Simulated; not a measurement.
## BSiHCl2O: single-point calculation

- system: BSiHCl2O, SMILES O[Si]Cl.[B]Cl
- method: B2PLYP/aug-pcseg-1, RKS

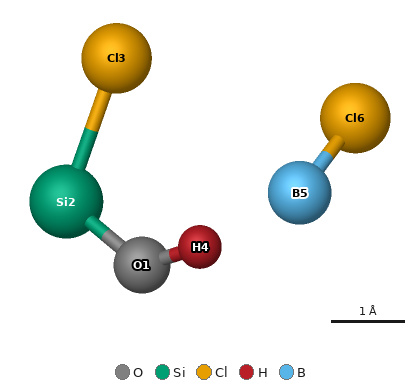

Fig. 1: The structure as given in the input (ball-and-stick view, seen at a tilt; atoms are numbered from 1 in the order of the input). Bond lengths as drawn: B–Cl 1.57 Å, Cl–Si 2.11 Å, H–O 1.02 Å and O–Si 1.59 Å.

### Input file
```yaml
crystal:
  periodic: [false, false, false]
  atoms:
    - symbol: O
      position_ang: [-1.277870, 0.112470, -0.630010]
    - symbol: Si
      position_ang: [-1.268480, -1.469950, -0.748720]
    - symbol: Cl
      position_ang: [0.739150, -1.957630, -0.298240]
    - symbol: H
      position_ang: [-0.547170, 0.787250, -0.427070]
    - symbol: B
      position_ang: [0.727610, 1.464090, 0.324300]
    - symbol: Cl
      position_ang: [1.417210, 0.838760, 1.592470]
basis:
  gaussian:
    orbitals: aug-pcseg-1.json
hamiltonian:
  xc: {name: B2PLYP}
correlation:
  frozen_orbitals: {B: 1, Cl: 5, H: 0, O: 1, Si: 5}
```

Launched with:
```bash
dft run in.yaml --threads 1 --pin off --max-ram 2610MiB --events-out events.jsonl --progress --plain --runs-dir runs
```

### The program's output
```
Functional definition: B2PLYP
  name "B2PLYP"
  parameter a = 0.53
  parameter c = 0.27
  exchange = (1 - a)*b88_x + a*exact_x
  correlation = (1 - c)*lyp_c + c*(mp2_os + mp2_ss)
1329 factors; integrals over basis functions are off by at most 6.9e-4 eV
mean field evaluation 1: about -35635.1094 eV, gradient 5.2e1 eV
mean field evaluation 2: about -35635.2968 eV, gradient 5.2e1 eV
mean field evaluation 4: about -35640.3383 eV, gradient 5.3e0 eV
mean field evaluation 8: about -35640.4268 eV, gradient 3.8e-1 eV
mean field evaluation 16: about -35640.4273 eV, gradient 2.5e-4 eV
mean field -35640.42730497 eV, -1309.7615455083 hartree, gradient 5.2e-6 eV, S^2 0.000000; 0 other end points of the search recorded, 0 dependent functions left out
17 core orbitals not correlated: weight in the atoms' cores, before any rotation towards them, 1.000 or more for the frozen orbitals, at most 0.000 for the correlated occupied ones
reference -35640.42749107 eV, -1309.7615523475 hartree; 14, 14 occupied and 105, 105 virtual orbitals, 1329 factors
second order -21.59434875 eV of doubles, -0.00000000 eV of singles
Total energy: -35646.25796523 eV, -1309.9758183209 hartree
```

### Summary

| quantity | value |
| --- | --- |
| outcome | converged |
| total energy | −1309.975818 hartree |
| SCF energy | −1309.761552 hartree |
| basis functions | 136 |
| SCF solution under orbital rotations | stable |
| hardware | 1 thread of Intel Xeon @ 2.50GHz (Skylake/Cascade Lake), 189 GiB of memory available, shared host |
| wall time | 21 s |
| peak memory | 0.33 GiB |
